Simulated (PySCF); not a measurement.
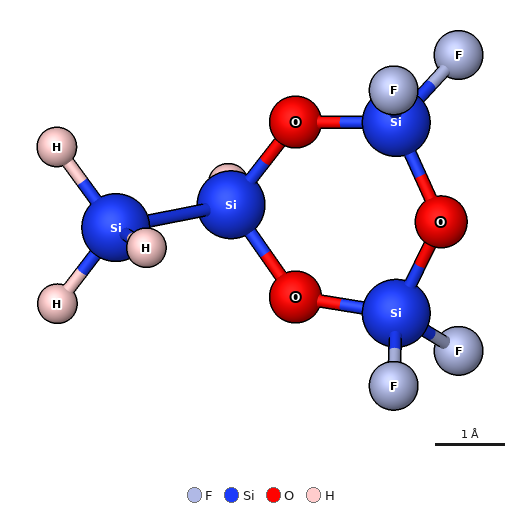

Figure 1. The input geometry (ball-and-stick view, seen at a tilt). Bond lengths as drawn: F–Si 1.58 Å, H–Si 1.46 to 1.47 Å, O–Si 1.59 to 1.65 Å and Si–Si 2.30 Å.

# NMR shielding calculation, with input and output: Si₄H₄O₃F₄

The run: NMR shielding calculation of Si₄H₄O₃F₄. Method and program: GIAO wB97X-D/6-31G* NMR shielding, non-relativistic, gas phase (PySCF 2.14.0).

The geometry comes from this level: GFN2-xTB. Figures and captions count atoms from 1; the log counts them from 0 in places.

Input
```
{"job": {"xc": "wB97X-D", "basis": "6-31G*", "kind": "nmr", "pop": true}, "charge": 0, "multiplicity": 1}
F      0.394450    -2.281418     1.919025
Si     0.585486    -0.710599     1.897834
F      0.788795    -0.201316     3.380139
O     -0.706859    -0.042979     1.256233
Si    -0.903833     0.883601    -0.099737
Si    -2.072491    -0.388686    -1.612502
O      0.615923     1.090073    -0.719054
Si     2.028282     0.525602    -0.256438
F      2.628843    -0.366911    -1.417063
F      3.026006     1.715034     0.039683
O      1.913480    -0.382835     1.060347
H     -1.190905     2.201619     0.463653
H     -1.452127    -1.687018    -1.932019
H     -2.233403     0.328752    -2.884819
H     -3.426060    -0.674928    -1.117193
```

The first line tells a small driver script what to run in PySCF; the rest is the geometry in Å.

Launched with:
```bash
OMP_NUM_THREADS=1 python <driver script> task.json out
```

Output
```
coarse grid: 16584 points
cycle   1  E = -1785.3667307949  dE =  1.934e+00  |g| = 1.427e+00  |ddm| = 3.958e+00
cycle   2  E = -1785.3765937525  dE = -9.863e-03  |g| = 1.472e+00  |ddm| = 1.895e+00
cycle   3  E = -1785.7325963516  dE = -3.560e-01  |g| = 6.081e-02  |ddm| = 9.098e-01
cycle   4  E = -1785.7332714756  dE = -6.751e-04  |g| = 4.096e-02  |ddm| = 8.444e-02
cycle   5  E = -1785.7335831576  dE = -3.117e-04  |g| = 1.055e-02  |ddm| = 3.399e-02
cycle   6  E = -1785.7336070564  dE = -2.390e-05  |g| = 1.075e-03  |ddm| = 1.021e-02
cycle   7  E = -1785.7336077331  dE = -6.767e-07  |g| = 4.300e-04  |ddm| = 2.732e-03
final grid: 149232 points
cycle   8  E = -1785.6659761866  dE = -6.894e-05  |g| = 9.884e-03  |ddm| = 3.177e-02
cycle   9  E = -1785.6659754483  dE =  7.382e-07  |g| = 1.089e-02  |ddm| = 1.395e-02
cycle  10  E = -1785.6659927552  dE = -1.731e-05  |g| = 4.842e-04  |ddm| = 5.895e-03
cycle  11  E = -1785.6659928096  dE = -5.445e-08  |g| = 3.599e-04  |ddm| = 8.579e-04
cycle  12  E = -1785.6659928364  dE = -2.674e-08  |g| = 7.043e-05  |ddm| = 3.335e-04
cycle  13  E = -1785.6659928379  dE = -1.479e-09  |g| = 1.300e-05  |ddm| = 9.953e-05
cycle  14  E = -1785.6659928380  dE = -1.000e-10  |g| = 8.635e-06  |ddm| = 3.747e-05
```

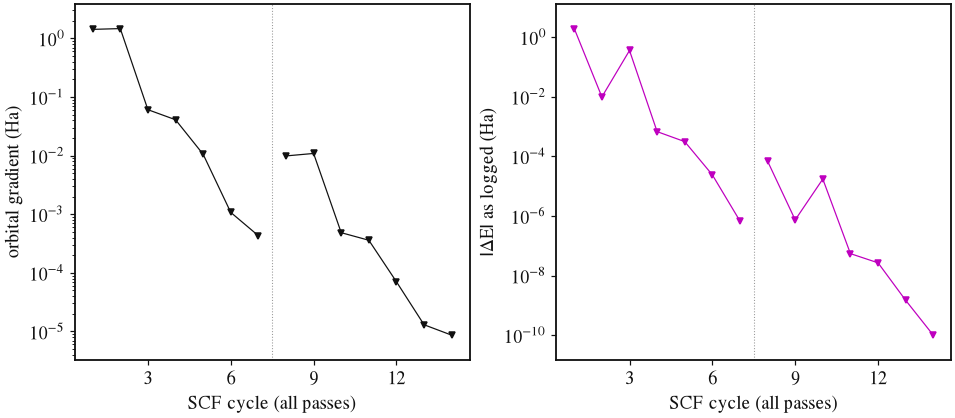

Figure 2. Convergence of the self-consistent field: orbital gradient and size of the energy change against the SCF cycle. The dotted line marks the change from a coarse to the final integration grid. The first 7 cycles use a coarse grid, the final grid takes over at cycle 8, and the field converges after 14 cycles in all.

```
converged SCF energy = -1785.6659928380

GIAO shielding tensors (ppm)
atom      isotropic    diamagn.    paramagn.     s11        s22        s33       span
  0 F      345.049     469.077    -124.028    303.988    308.866    422.294    118.307
  1 Si     499.725     881.624    -381.899    493.896    501.838    503.442      9.546
  2 F      346.059     465.952    -119.893    305.455    308.801    423.921    118.466
  3 O      258.939     398.413    -139.473    212.460    242.203    322.155    109.696
  4 Si     394.930     882.441    -487.511    357.176    371.659    455.955     98.779
  5 Si     498.070     882.676    -384.607    489.686    492.059    512.463     22.777
  6 O      258.903     398.403    -139.499    212.413    242.162    322.135    109.722
  7 Si     499.731     881.622    -381.890    493.893    501.826    503.474      9.581
  8 F      345.060     469.073    -124.013    304.011    308.889    422.279    118.268
  9 F      346.081     465.949    -119.868    305.487    308.821    423.935    118.448
 10 O      264.242     394.898    -130.656    236.266    255.919    300.541     64.275
 11 H       26.346      30.021      -3.675     23.123     23.250     32.666      9.543
 12 H       28.583      31.403      -2.820     25.082     27.938     32.729      7.647
 13 H       28.921      29.422      -0.501     25.470     26.766     34.528      9.057
 14 H       28.924      29.412      -0.488     25.478     26.758     34.536      9.058
```

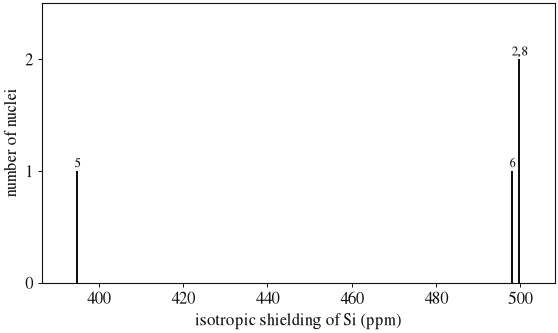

Figure 3. Isotropic shieldings of the silicon nuclei in this fixed geometry, labelled by atom number; shielding grows to the right, so chemical shift grows to the left. The least shielded is Si5 (394.9 ppm), the most shielded Si8 (499.7 ppm).

Key numbers

| quantity | value |
| --- | --- |
| outcome | converged |
| total energy | −1785.665993 hartree |
| HOMO | −10.69 eV |
| LUMO | 0.79 eV |
| dipole moment | 3.09 D |
| isotropic shielding, F | 345.0 to 346.1 ppm |
| isotropic shielding, Si | 394.9 to 499.7 ppm |
| isotropic shielding, O | 258.9 to 264.2 ppm |
| isotropic shielding, H | 26.3 to 28.9 ppm |
| hardware | 1 CPU thread, shared host |
| wall time | 87 s |
| peak memory | 0.88 GiB |

Hardware used: one thread of Arm Neoverse N1. The machine was shared with other jobs.
